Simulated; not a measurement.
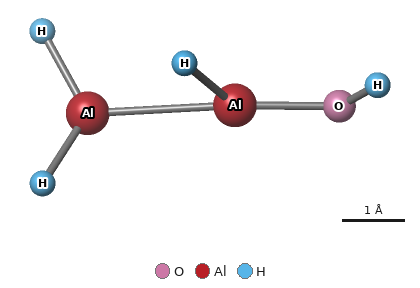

Fig. 1: The starting structure (ball-and-stick view, seen at a tilt). Sticks mark near contacts. Bond lengths as drawn: Al–Al 2.40 Å, Al–H 1.58 to 1.69 Å, Al–O 1.69 Å and H–O 0.96 Å.

**Molecular dynamics of Al$_{2}$H$_{4}$O (part 1 of 5)**

- system: Al$_{2}$H$_{4}$O
- method: RKS CAM-B3LYP-D4/def2-SVP

It belongs to a series of runs on one base structure; here: dynamics from the highest image of the converged band.

### Input
```yaml
crystal:
  periodic: [false, false, false]
  atoms:
    - { symbol: O, position_ang: [-1.614724, -1.240366, -1.423005] }
    - { symbol: Al, position_ang: [-0.39771, -0.5139, -0.503364] }
    - { symbol: Al, position_ang: [1.517695, 0.297471, 0.690856] }
    - { symbol: H, position_ang: [-2.535402, -0.985303, -1.521013] }
    - { symbol: H, position_ang: [-0.74363, 0.866168, 0.407414] }
    - { symbol: H, position_ang: [1.579014, -0.043194, 2.23492] }
    - { symbol: H, position_ang: [2.255858, 1.551026, 0.068291] }
basis:
  gaussian: { orbitals: def2-SVP }
hamiltonian:
  xc: cam_b3lyp
  dispersion: d4
md:
  timestep: 0.5
  n_steps: 200
  ensemble: nve
  temperature: 100.0
  initial_velocities: maxwell_boltzmann
  seed: 6996
```

Launch command:
```bash
dft run input.yaml --threads 2 --pin off --max-ram 3072MiB --backend cpu --events-out ev --progress --plain --runs-dir out
```

### Output
```
Engine: dft, x86_64-unknown-linux-gnu
Functional definition: CAM-B3LYP
  parameter alpha = 0.19
  parameter beta = 0.46
  parameter omega = 0.33/bohr
  parameter ac = 0.81
  exchange = (1 - alpha - beta)*b88_x + beta*b88_x_sr(omega) + alpha*exact_x + beta*exact_x_lr(omega)
  correlation = (1 - ac)*vwn5_c + ac*lyp_c
700 factors; integrals over basis functions are off by at most 3.4e-4 eV
278 factors; integrals over basis functions are off by at most 1.8e-6 eV
mean field evaluation 1: about -15294.8401 eV, gradient 5.0e1 eV
mean field evaluation 2: about -15288.1742 eV, gradient 7.8e1 eV
mean field evaluation 4: about -15299.4711 eV, gradient 5.4e-1 eV
mean field evaluation 8: about -15299.4722 eV, gradient 9.8e-3 eV
mean field -15299.47223184 eV, -562.2452341653 hartree, gradient 2.2e-5 eV, S^2 0.000000; 0 other end points of the search recorded, 0 dependent functions left out
the calculation of the forces begins
reference -15299.47235501 eV, -562.2452386917 hartree; 19, 19 occupied and 51, 51 virtual orbitals, 700 factors
md step     0: t =     0.00 fs  T =   100.0 K  F+E_penalty+E_count = -15299.56142368 eV  E_kin = 0.064630 eV  conserved = -15299.49679368 eV  (23 SCF iters)
these checks for a lower state are left out or cut short: starts, cluster_reference, orbital_swaps, neighbouring_geometries, increment
700 factors; integrals over basis functions are off by at most 3.4e-4 eV
278 factors; integrals over basis functions are off by at most 1.8e-6 eV
mean field evaluation 16: about -15299.4719 eV, gradient 4.1e-4 eV
mean field -15299.47144907 eV, -562.2452053992 hartree, gradient 1.6e-5 eV, S^2 0.000000; 0 other end points of the search recorded, 0 dependent functions left out
the calculation of the forces begins
reference -15299.47157227 eV, -562.2452099266 hartree; 19, 19 occupied and 51, 51 virtual orbitals, 700 factors
md step     1: t =     0.50 fs  T =    98.8 K  F+E_penalty+E_count = -15299.56062674 eV  E_kin = 0.063853 eV  conserved = -15299.49677389 eV  (25 SCF iters)
[... from here on the SCF iterations and repeated set-up lines of each step are left out, up to the last step ...]
md step     2: t =     1.00 fs  T =    95.8 K  F+E_penalty+E_count = -15299.55862292 eV  E_kin = 0.061907 eV  conserved = -15299.49671560 eV  (23 SCF iters)
md step     3: t =     1.50 fs  T =    92.3 K  F+E_penalty+E_count = -15299.55632138 eV  E_kin = 0.059671 eV  conserved = -15299.49665041 eV  (23 SCF iters)
md step     4: t =     2.00 fs  T =    89.9 K  F+E_penalty+E_count = -15299.55472758 eV  E_kin = 0.058111 eV  conserved = -15299.49661700 eV  (23 SCF iters)
md step     5: t =     2.50 fs  T =    89.3 K  F+E_penalty+E_count = -15299.55435583 eV  E_kin = 0.057720 eV  conserved = -15299.49663541 eV  (22 SCF iters)
md step     6: t =     3.00 fs  T =    90.1 K  F+E_penalty+E_count = -15299.55492648 eV  E_kin = 0.058234 eV  conserved = -15299.49669287 eV  (23 SCF iters)
md step     7: t =     3.50 fs  T =    91.0 K  F+E_penalty+E_count = -15299.55555823 eV  E_kin = 0.058805 eV  conserved = -15299.49675307 eV  (23 SCF iters)
md step     8: t =     4.00 fs  T =    90.6 K  F+E_penalty+E_count = -15299.55531738 eV  E_kin = 0.058536 eV  conserved = -15299.49678119 eV  (25 SCF iters)
md step     9: t =     4.50 fs  T =    88.2 K  F+E_penalty+E_count = -15299.55375458 eV  E_kin = 0.056991 eV  conserved = -15299.49676388 eV  (25 SCF iters)
md step    10: t =     5.00 fs  T =    84.2 K  F+E_penalty+E_count = -15299.55112015 eV  E_kin = 0.054407 eV  conserved = -15299.49671295 eV  (23 SCF iters)
md step    11: t =     5.50 fs  T =    79.7 K  F+E_penalty+E_count = -15299.54819148 eV  E_kin = 0.051536 eV  conserved = -15299.49665513 eV  (23 SCF iters)
md step    12: t =     6.00 fs  T =    76.2 K  F+E_penalty+E_count = -15299.54586190 eV  E_kin = 0.049244 eV  conserved = -15299.49661764 eV  (23 SCF iters)
md step    13: t =     6.50 fs  T =    74.4 K  F+E_penalty+E_count = -15299.54471379 eV  E_kin = 0.048097 eV  conserved = -15299.49661697 eV  (23 SCF iters)
md step    14: t =     7.00 fs  T =    74.4 K  F+E_penalty+E_count = -15299.54475682 eV  E_kin = 0.048103 eV  conserved = -15299.49665333 eV  (23 SCF iters)
md step    15: t =     7.50 fs  T =    75.4 K  F+E_penalty+E_count = -15299.54542464 eV  E_kin = 0.048714 eV  conserved = -15299.49671058 eV  (23 SCF iters)
md step    16: t =     8.00 fs  T =    75.9 K  F+E_penalty+E_count = -15299.54583065 eV  E_kin = 0.049069 eV  conserved = -15299.49676174 eV  (23 SCF iters)
md step    17: t =     8.50 fs  T =    74.9 K  F+E_penalty+E_count = -15299.54519184 eV  E_kin = 0.048412 eV  conserved = -15299.49677991 eV  (23 SCF iters)
md step    18: t =     9.00 fs  T =    71.9 K  F+E_penalty+E_count = -15299.54324338 eV  E_kin = 0.046491 eV  conserved = -15299.49675248 eV  (23 SCF iters)
md step    19: t =     9.50 fs  T =    67.7 K  F+E_penalty+E_count = -15299.54042360 eV  E_kin = 0.043732 eV  conserved = -15299.49669159 eV  (24 SCF iters)
md step    20: t =    10.00 fs  T =    63.5 K  F+E_penalty+E_count = -15299.53767733 eV  E_kin = 0.041046 eV  conserved = -15299.49663120 eV  (23 SCF iters)
md step    21: t =    10.50 fs  T =    60.8 K  F+E_penalty+E_count = -15299.53593292 eV  E_kin = 0.039325 eV  conserved = -15299.49660769 eV  (23 SCF iters)
md step    22: t =    11.00 fs  T =    60.2 K  F+E_penalty+E_count = -15299.53555007 eV  E_kin = 0.038915 eV  conserved = -15299.49663537 eV  (23 SCF iters)
md step    23: t =    11.50 fs  T =    61.0 K  F+E_penalty+E_count = -15299.53610406 eV  E_kin = 0.039408 eV  conserved = -15299.49669620 eV  (23 SCF iters)
md step    24: t =    12.00 fs  T =    61.7 K  F+E_penalty+E_count = -15299.53665763 eV  E_kin = 0.039905 eV  conserved = -15299.49675277 eV  (23 SCF iters)
md step    25: t =    12.50 fs  T =    61.2 K  F+E_penalty+E_count = -15299.53632929 eV  E_kin = 0.039556 eV  conserved = -15299.49677323 eV  (23 SCF iters)
md step    26: t =    13.00 fs  T =    58.9 K  F+E_penalty+E_count = -15299.53478568 eV  E_kin = 0.038037 eV  conserved = -15299.49674879 eV  (23 SCF iters)
md step    27: t =    13.50 fs  T =    55.2 K  F+E_penalty+E_count = -15299.53238728 eV  E_kin = 0.035693 eV  conserved = -15299.49669453 eV  (23 SCF iters)
md step    28: t =    14.00 fs  T =    51.6 K  F+E_penalty+E_count = -15299.52996467 eV  E_kin = 0.033327 eV  conserved = -15299.49663795 eV  (23 SCF iters)
md step    29: t =    14.50 fs  T =    49.2 K  F+E_penalty+E_count = -15299.52839337 eV  E_kin = 0.031788 eV  conserved = -15299.49660502 eV  (23 SCF iters)
md step    30: t =    15.00 fs  T =    48.9 K  F+E_penalty+E_count = -15299.52818594 eV  E_kin = 0.031576 eV  conserved = -15299.49660983 eV  (22 SCF iters)
md step    31: t =    15.50 fs  T =    50.5 K  F+E_penalty+E_count = -15299.52926764 eV  E_kin = 0.032618 eV  conserved = -15299.49665006 eV  (23 SCF iters)
md step    32: t =    16.00 fs  T =    53.1 K  F+E_penalty+E_count = -15299.53101353 eV  E_kin = 0.034306 eV  conserved = -15299.49670763 eV  (23 SCF iters)
md step    33: t =    16.50 fs  T =    55.4 K  F+E_penalty+E_count = -15299.53253476 eV  E_kin = 0.035780 eV  conserved = -15299.49675498 eV  (23 SCF iters)
md step    34: t =    17.00 fs  T =    56.2 K  F+E_penalty+E_count = -15299.53311034 eV  E_kin = 0.036344 eV  conserved = -15299.49676664 eV  (23 SCF iters)
md step    35: t =    17.50 fs  T =    55.5 K  F+E_penalty+E_count = -15299.53257782 eV  E_kin = 0.035844 eV  conserved = -15299.49673341 eV  (23 SCF iters)
md step    36: t =    18.00 fs  T =    53.8 K  F+E_penalty+E_count = -15299.53146489 eV  E_kin = 0.034794 eV  conserved = -15299.49667132 eV  (23 SCF iters)
md step    37: t =    18.50 fs  T =    52.8 K  F+E_penalty+E_count = -15299.53073381 eV  E_kin = 0.034118 eV  conserved = -15299.49661615 eV  (23 SCF iters)
md step    38: t =    19.00 fs  T =    53.6 K  F+E_penalty+E_count = -15299.53123202 eV  E_kin = 0.034630 eV  conserved = -15299.49660228 eV  (22 SCF iters)
md step    39: t =    19.50 fs  T =    56.5 K  F+E_penalty+E_count = -15299.53317185 eV  E_kin = 0.036533 eV  conserved = -15299.49663906 eV  (23 SCF iters)
md step    40: t =    20.00 fs  T =    60.8 K  F+E_penalty+E_count = -15299.53598961 eV  E_kin = 0.039286 eV  conserved = -15299.49670406 eV  (24 SCF iters)
md step    41: t =    20.50 fs  T =    64.9 K  F+E_penalty+E_count = -15299.53868426 eV  E_kin = 0.041925 eV  conserved = -15299.49675894 eV  (23 SCF iters)
md step    42: t =    21.00 fs  T =    67.5 K  F+E_penalty+E_count = -15299.54040072 eV  E_kin = 0.043626 eV  conserved = -15299.49677448 eV  (23 SCF iters)
md step    43: t =    21.50 fs  T =    68.3 K  F+E_penalty+E_count = -15299.54088332 eV  E_kin = 0.044138 eV  conserved = -15299.49674577 eV  (23 SCF iters)
md step    44: t =    22.00 fs  T =    67.9 K  F+E_penalty+E_count = -15299.54056197 eV  E_kin = 0.043871 eV  conserved = -15299.49669067 eV  (23 SCF iters)
md step    45: t =    22.50 fs  T =    67.5 K  F+E_penalty+E_count = -15299.54028397 eV  E_kin = 0.043647 eV  conserved = -15299.49663734 eV  (23 SCF iters)
md step    46: t =    23.00 fs  T =    68.5 K  F+E_penalty+E_count = -15299.54087711 eV  E_kin = 0.044267 eV  conserved = -15299.49661052 eV  (23 SCF iters)
md step    47: t =    23.50 fs  T =    71.4 K  F+E_penalty+E_count = -15299.54275988 eV  E_kin = 0.046138 eV  conserved = -15299.49662201 eV  (22 SCF iters)
md step    48: t =    24.00 fs  T =    76.0 K  F+E_penalty+E_count = -15299.54575377 eV  E_kin = 0.049087 eV  conserved = -15299.49666683 eV  (23 SCF iters)
md step    49: t =    24.50 fs  T =    81.1 K  F+E_penalty+E_count = -15299.54916239 eV  E_kin = 0.052438 eV  conserved = -15299.49672481 eV  (23 SCF iters)
md step    50: t =    25.00 fs  T =    85.6 K  F+E_penalty+E_count = -15299.55209095 eV  E_kin = 0.055323 eV  conserved = -15299.49676766 eV  (22 SCF iters)
md step    51: t =    25.50 fs  T =    88.4 K  F+E_penalty+E_count = -15299.55388778 eV  E_kin = 0.057116 eV  conserved = -15299.49677153 eV  (22 SCF iters)
md step    52: t =    26.00 fs  T =    89.4 K  F+E_penalty+E_count = -15299.55450889 eV  E_kin = 0.057778 eV  conserved = -15299.49673100 eV  (22 SCF iters)
md step    53: t =    26.50 fs  T =    89.6 K  F+E_penalty+E_count = -15299.55459106 eV  E_kin = 0.057925 eV  conserved = -15299.49666651 eV  (23 SCF iters)
md step    54: t =    27.00 fs  T =    90.5 K  F+E_penalty+E_count = -15299.55513147 eV  E_kin = 0.058516 eV  conserved = -15299.49661544 eV  (23 SCF iters)
md step    55: t =    27.50 fs  T =    93.3 K  F+E_penalty+E_count = -15299.55691291 eV  E_kin = 0.060303 eV  conserved = -15299.49660988 eV  (22 SCF iters)
md step    56: t =    28.00 fs  T =    98.0 K  F+E_penalty+E_count = -15299.56002116 eV  E_kin = 0.063367 eV  conserved = -15299.49665366 eV  (23 SCF iters)
md step    57: t =    28.50 fs  T =   103.8 K  F+E_penalty+E_count = -15299.56378594 eV  E_kin = 0.067066 eV  conserved = -15299.49671987 eV  (23 SCF iters)
md step    58: t =    29.00 fs  T =   109.0 K  F+E_penalty+E_count = -15299.56718687 eV  E_kin = 0.070417 eV  conserved = -15299.49676991 eV  (22 SCF iters)
md step    59: t =    29.50 fs  T =   112.4 K  F+E_penalty+E_count = -15299.56944350 eV  E_kin = 0.072666 eV  conserved = -15299.49677784 eV  (24 SCF iters)
md step    60: t =    30.00 fs  T =   114.0 K  F+E_penalty+E_count = -15299.57041904 eV  E_kin = 0.073676 eV  conserved = -15299.49674317 eV  (22 SCF iters)
md step    61: t =    30.50 fs  T =   114.4 K  F+E_penalty+E_count = -15299.57063841 eV  E_kin = 0.073952 eV  conserved = -15299.49668665 eV  (22 SCF iters)
md step    62: t =    31.00 fs  T =   115.0 K  F+E_penalty+E_count = -15299.57097357 eV  E_kin = 0.074337 eV  conserved = -15299.49663686 eV  (23 SCF iters)
md step    63: t =    31.50 fs  T =   116.9 K  F+E_penalty+E_count = -15299.57219872 eV  E_kin = 0.075582 eV  conserved = -15299.49661678 eV  (23 SCF iters)
md step    64: t =    32.00 fs  T =   120.7 K  F+E_penalty+E_count = -15299.57462716 eV  E_kin = 0.077992 eV  conserved = -15299.49663533 eV  (22 SCF iters)
md step    65: t =    32.50 fs  T =   125.8 K  F+E_penalty+E_count = -15299.57797015 eV  E_kin = 0.081286 eV  conserved = -15299.49668436 eV  (23 SCF iters)
md step    66: t =    33.00 fs  T =   131.1 K  F+E_penalty+E_count = -15299.58146658 eV  E_kin = 0.084725 eV  conserved = -15299.49674129 eV  (22 SCF iters)
md step    67: t =    33.50 fs  T =   135.3 K  F+E_penalty+E_count = -15299.58423939 eV  E_kin = 0.087462 eV  conserved = -15299.49677747 eV  (23 SCF iters)
md step    68: t =    34.00 fs  T =   137.7 K  F+E_penalty+E_count = -15299.58574196 eV  E_kin = 0.088971 eV  conserved = -15299.49677137 eV  (24 SCF iters)
md step    69: t =    34.50 fs  T =   138.3 K  F+E_penalty+E_count = -15299.58608488 eV  E_kin = 0.089363 eV  conserved = -15299.49672225 eV  (23 SCF iters)
md step    70: t =    35.00 fs  T =   138.3 K  F+E_penalty+E_count = -15299.58603702 eV  E_kin = 0.089382 eV  conserved = -15299.49665494 eV  (23 SCF iters)
md step    71: t =    35.50 fs  T =   139.3 K  F+E_penalty+E_count = -15299.58663729 eV  E_kin = 0.090029 eV  conserved = -15299.49660822 eV  (23 SCF iters)
md step    72: t =    36.00 fs  T =   142.3 K  F+E_penalty+E_count = -15299.58860323 eV  E_kin = 0.091993 eV  conserved = -15299.49661030 eV  (23 SCF iters)
md step    73: t =    36.50 fs  T =   147.4 K  F+E_penalty+E_count = -15299.59190504 eV  E_kin = 0.095246 eV  conserved = -15299.49665901 eV  (23 SCF iters)
md step    74: t =    37.00 fs  T =   153.3 K  F+E_penalty+E_count = -15299.59579769 eV  E_kin = 0.099074 eV  conserved = -15299.49672355 eV  (22 SCF iters)
md step    75: t =    37.50 fs  T =   158.6 K  F+E_penalty+E_count = -15299.59928661 eV  E_kin = 0.102521 eV  conserved = -15299.49676595 eV  (24 SCF iters)
md step    76: t =    38.00 fs  T =   162.4 K  F+E_penalty+E_count = -15299.60170737 eV  E_kin = 0.104943 eV  conserved = -15299.49676471 eV  (24 SCF iters)
md step    77: t =    38.50 fs  T =   164.5 K  F+E_penalty+E_count = -15299.60306407 eV  E_kin = 0.106340 eV  conserved = -15299.49672393 eV  (24 SCF iters)
md step    78: t =    39.00 fs  T =   166.0 K  F+E_penalty+E_count = -15299.60397653 eV  E_kin = 0.107310 eV  conserved = -15299.49666677 eV  (22 SCF iters)
md step    79: t =    39.50 fs  T =   168.2 K  F+E_penalty+E_count = -15299.60532769 eV  E_kin = 0.108706 eV  conserved = -15299.49662140 eV  (23 SCF iters)
md step    80: t =    40.00 fs  T =   172.1 K  F+E_penalty+E_count = -15299.60782356 eV  E_kin = 0.111215 eV  conserved = -15299.49660849 eV  (22 SCF iters)
md step    81: t =    40.50 fs  T =   178.0 K  F+E_penalty+E_count = -15299.61166676 eV  E_kin = 0.115033 eV  conserved = -15299.49663373 eV  (23 SCF iters)
md step    82: t =    41.00 fs  T =   185.3 K  F+E_penalty+E_count = -15299.61646572 eV  E_kin = 0.119780 eV  conserved = -15299.49668613 eV  (23 SCF iters)
md step    83: t =    41.50 fs  T =   192.9 K  F+E_penalty+E_count = -15299.62140955 eV  E_kin = 0.124668 eV  conserved = -15299.49674152 eV  (23 SCF iters)
md step    84: t =    42.00 fs  T =   199.4 K  F+E_penalty+E_count = -15299.62564870 eV  E_kin = 0.128877 eV  conserved = -15299.49677184 eV  (24 SCF iters)
md step    85: t =    42.50 fs  T =   204.2 K  F+E_penalty+E_count = -15299.62873091 eV  E_kin = 0.131972 eV  conserved = -15299.49675852 eV  (24 SCF iters)
md step    86: t =    43.00 fs  T =   207.6 K  F+E_penalty+E_count = -15299.63088076 eV  E_kin = 0.134176 eV  conserved = -15299.49670510 eV  (23 SCF iters)
md step    87: t =    43.50 fs  T =   210.9 K  F+E_penalty+E_count = -15299.63293474 eV  E_kin = 0.136295 eV  conserved = -15299.49663946 eV  (23 SCF iters)
md step    88: t =    44.00 fs  T =   215.5 K  F+E_penalty+E_count = -15299.63590731 eV  E_kin = 0.139308 eV  conserved = -15299.49659977 eV  (22 SCF iters)
md step    89: t =    44.50 fs  T =   222.5 K  F+E_penalty+E_count = -15299.64040966 eV  E_kin = 0.143800 eV  conserved = -15299.49660983 eV  (22 SCF iters)
md step    90: t =    45.00 fs  T =   231.5 K  F+E_penalty+E_count = -15299.64628947 eV  E_kin = 0.149627 eV  conserved = -15299.49666251 eV  (22 SCF iters)
md step    91: t =    45.50 fs  T =   241.4 K  F+E_penalty+E_count = -15299.65273837 eV  E_kin = 0.156013 eV  conserved = -15299.49672496 eV  (23 SCF iters, 3 dispersion substeps)
md step    92: t =    46.00 fs  T =   250.7 K  F+E_penalty+E_count = -15299.65878899 eV  E_kin = 0.162028 eV  conserved = -15299.49676129 eV  (24 SCF iters, 3 dispersion substeps)
md step    93: t =    46.50 fs  T =   258.6 K  F+E_penalty+E_count = -15299.66386556 eV  E_kin = 0.167112 eV  conserved = -15299.49675401 eV  (24 SCF iters, 3 dispersion substeps)
md step    94: t =    47.00 fs  T =   265.1 K  F+E_penalty+E_count = -15299.66806186 eV  E_kin = 0.171351 eV  conserved = -15299.49671067 eV  (24 SCF iters, 3 dispersion substeps)
md step    95: t =    47.50 fs  T =   271.4 K  F+E_penalty+E_count = -15299.67203738 eV  E_kin = 0.175382 eV  conserved = -15299.49665509 eV  (23 SCF iters, 3 dispersion substeps)
md step    96: t =    48.00 fs  T =   278.6 K  F+E_penalty+E_count = -15299.67664879 eV  E_kin = 0.180034 eV  conserved = -15299.49661460 eV  (23 SCF iters, 3 dispersion substeps)
md step    97: t =    48.50 fs  T =   287.7 K  F+E_penalty+E_count = -15299.68252462 eV  E_kin = 0.185917 eV  conserved = -15299.49660771 eV  (23 SCF iters, 3 dispersion substeps)
md step    98: t =    49.00 fs  T =   298.8 K  F+E_penalty+E_count = -15299.68977185 eV  E_kin = 0.193134 eV  conserved = -15299.49663797 eV  (23 SCF iters, 3 dispersion substeps)
md step    99: t =    49.50 fs  T =   311.4 K  F+E_penalty+E_count = -15299.69791978 eV  E_kin = 0.201227 eV  conserved = -15299.49669276 eV  (23 SCF iters, 3 dispersion substeps)
md step   100: t =    50.00 fs  T =   324.0 K  F+E_penalty+E_count = -15299.70611949 eV  E_kin = 0.209372 eV  conserved = -15299.49674762 eV  (24 SCF iters, 3 dispersion substeps)
md step   101: t =    50.50 fs  T =   335.4 K  F+E_penalty+E_count = -15299.71352964 eV  E_kin = 0.216754 eV  conserved = -15299.49677542 eV  (24 SCF iters, 3 dispersion substeps)
md step   102: t =    51.00 fs  T =   345.0 K  F+E_penalty+E_count = -15299.71973654 eV  E_kin = 0.222977 eV  conserved = -15299.49675971 eV  (24 SCF iters, 3 dispersion substeps)
md step   103: t =    51.50 fs  T =   353.2 K  F+E_penalty+E_count = -15299.72500035 eV  E_kin = 0.228294 eV  conserved = -15299.49670621 eV  (24 SCF iters, 3 dispersion substeps)
md step   104: t =    52.00 fs  T =   361.3 K  F+E_penalty+E_count = -15299.73015658 eV  E_kin = 0.233513 eV  conserved = -15299.49664375 eV  (24 SCF iters, 3 dispersion substeps)
md step   105: t =    52.50 fs  T =   370.7 K  F+E_penalty+E_count = -15299.73616927 eV  E_kin = 0.239560 eV  conserved = -15299.49660918 eV  (23 SCF iters, 3 dispersion substeps)
md step   106: t =    53.00 fs  T =   382.1 K  F+E_penalty+E_count = -15299.74356985 eV  E_kin = 0.246946 eV  conserved = -15299.49662365 eV  (23 SCF iters, 3 dispersion substeps)
md step   107: t =    53.50 fs  T =   395.3 K  F+E_penalty+E_count = -15299.75213801 eV  E_kin = 0.255460 eV  conserved = -15299.49667787 eV  (24 SCF iters, 3 dispersion substeps)
md step   108: t =    54.00 fs  T =   408.9 K  F+E_penalty+E_count = -15299.76104232 eV  E_kin = 0.264303 eV  conserved = -15299.49673883 eV  (24 SCF iters, 3 dispersion substeps)
md step   109: t =    54.50 fs  T =   421.7 K  F+E_penalty+E_count = -15299.76934036 eV  E_kin = 0.272568 eV  conserved = -15299.49677212 eV  (24 SCF iters, 3 dispersion substeps)
md step   110: t =    55.00 fs  T =   432.8 K  F+E_penalty+E_count = -15299.77650571 eV  E_kin = 0.279743 eV  conserved = -15299.49676252 eV  (24 SCF iters, 3 dispersion substeps)
md step   111: t =    55.50 fs  T =   442.5 K  F+E_penalty+E_count = -15299.78267460 eV  E_kin = 0.285956 eV  conserved = -15299.49671855 eV  (24 SCF iters, 3 dispersion substeps)
md step   112: t =    56.00 fs  T =   451.6 K  F+E_penalty+E_count = -15299.78852474 eV  E_kin = 0.291861 eV  conserved = -15299.49666386 eV  (24 SCF iters, 3 dispersion substeps)
```

Cost: the CAM-B3LYP-D4/def2-SVP dynamics run behind this (7 atoms in its input) took 3.3 min of wall time on 2 threads of Intel Xeon Platinum 8375C (Ice Lake), with a peak memory of 0.16 GiB. The host was shared, and the program was a development build.
